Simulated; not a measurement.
**C6H3Ga (SMILES C#[C][Ga]([C]#C)[C]#C): density, localisation and related maps**

```xyz
10

C    -1.4103   -0.3381    2.2589
C    -0.9930   -0.3171    1.1137
C    -1.0417    0.9749   -1.9143
C    -1.4894    1.7825   -2.7101
C     1.0051   -1.5085   -1.2172
C     1.8697   -2.2933   -1.5670
Ga   -0.3431   -0.2838   -0.6725
H    -1.7786   -0.3571    3.2699
H    -1.8844    2.4958   -3.4125
H     2.6331   -2.9862   -1.8759
```

Geometry: PBE0-D4/def2-SVP.

All numbers below come from isolated molecule in a Gaussian basis; Kohn-Sham density functional theory, functional PBE0.

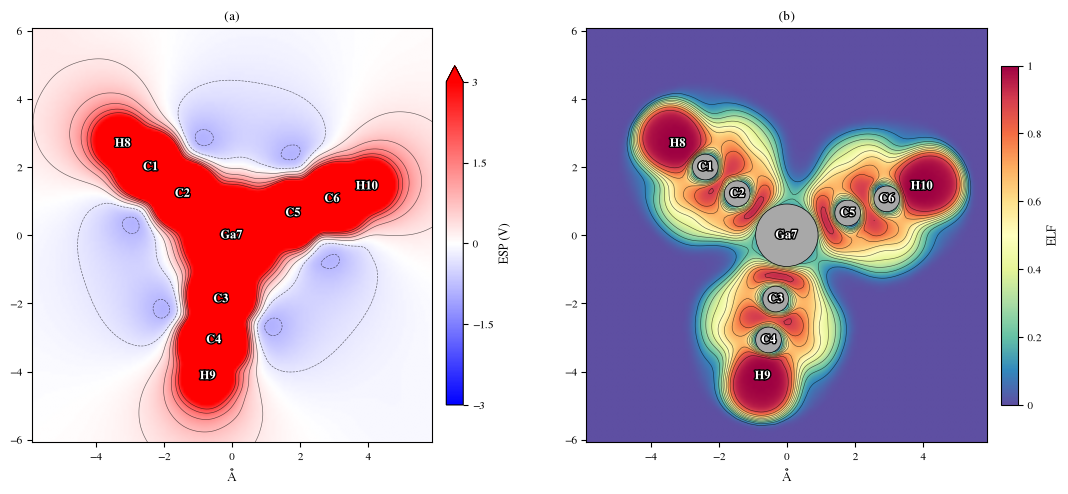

Figure 1. (a) electrostatic potential; (b) electron localisation function on the molecular plane. Grey discs cover the atomic cores in the ELF map.

Question: What does the map show?

Answer: The plane passes through C, Ga and H nuclei.
C–C (1.22 Å): the ELF peaks at about 0.85 between the atoms; a short, multiple covalent bond.
C–Ga (1.90 Å): the ELF peaks at about 0.95 in the valence shell of C, 0.7 Å from its nucleus, and is about 0.50 at the midpoint.
C–H (1.08 Å): the ELF climbs to about 1 towards the hydrogen, as it does in any bond to H: an ordinary covalent bond to hydrogen.
In this plane, outside the dense part of the molecule, the potential is most negative (−0.9 V) near C2, C3 and C5.

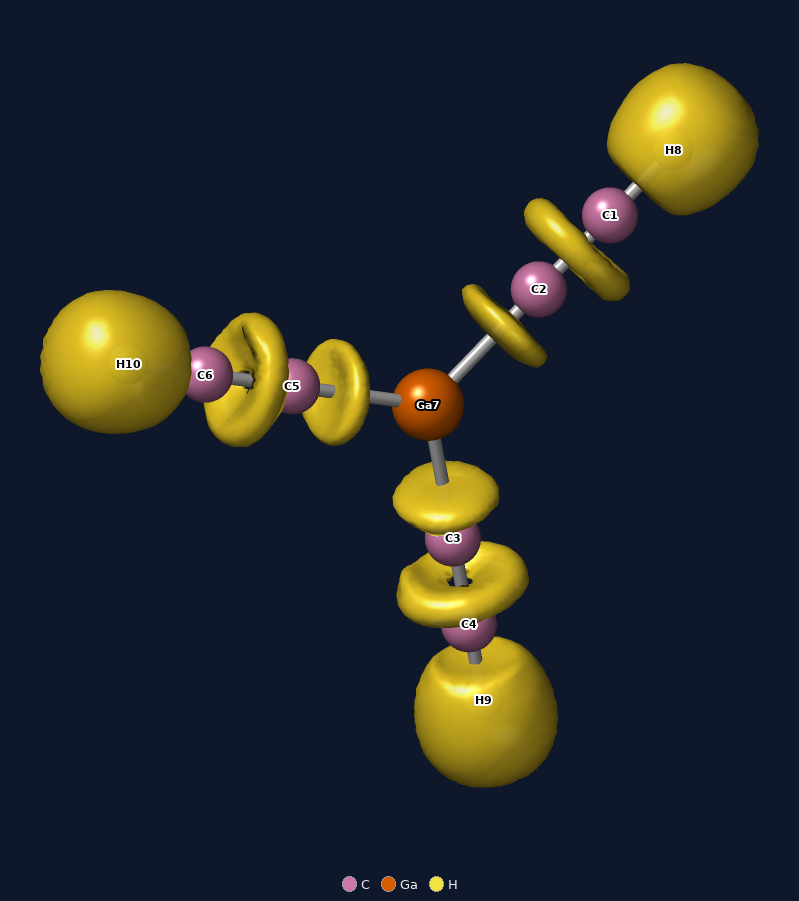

Figure 2. Isosurface of the ELF at 0.85 (yellow), seen at a tilt. Only the valence region is drawn (cores and ρ < 0.01 e/Å³ removed).

Question: Identify the bonds, lone pairs and shells in this picture.

Answer: The surface consists of three regions between bonded C–C atoms (shared pairs), three regions around hydrogen nuclei and three lobes of the valence shell of C pointing towards Ga (polar bonds).

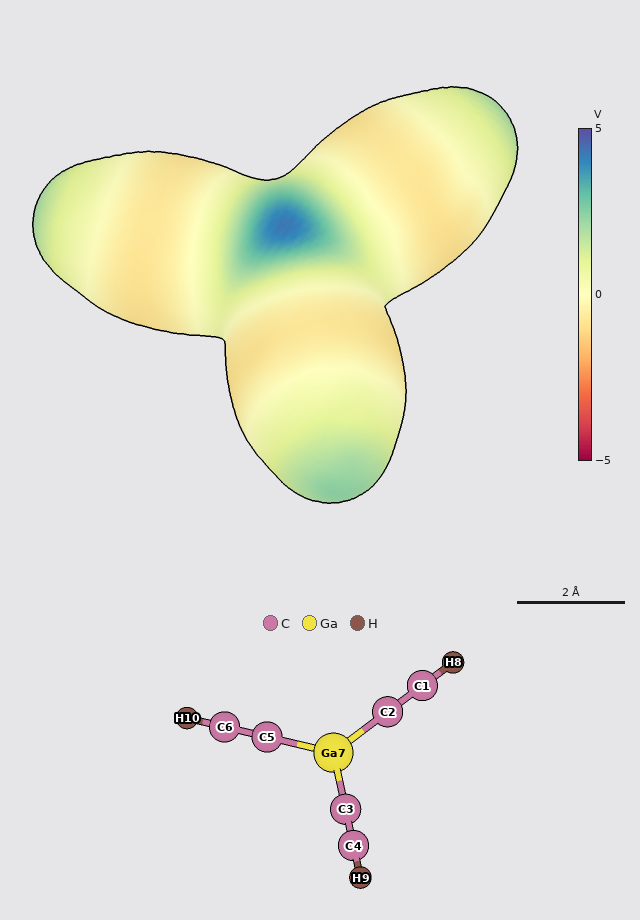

Figure 3. The electrostatic potential painted on the density surface at 0.004 e/bohr³, seen at a tilt; red is negative and blue positive. The bare structure is drawn below in the same view.

Question: Which sites attract a positive test charge, and which a negative one?

Answer: A positive charge is drawn to the negative regions and a negative charge to the positive ones. The most negative region (about −0.9 V, or −21 kcal/mol for a unit charge) lies over the C atoms, the most positive (about +4.2 V, or +97 kcal/mol for a unit charge) over Ga7.

Question: What dipole moment does the calculation give?

Answer: Its dipole moment is zero.

Time and hardware: the run behind this (10 atoms in its input) took 7.5 s of wall time on 2 threads of Arm Neoverse V2. Command: `dft run input.yaml --threads 2 --pin off --max-ram 6090MiB --events-out events.jsonl --progress --plain --runs-dir runs`. The host was shared, and the program was a development build.
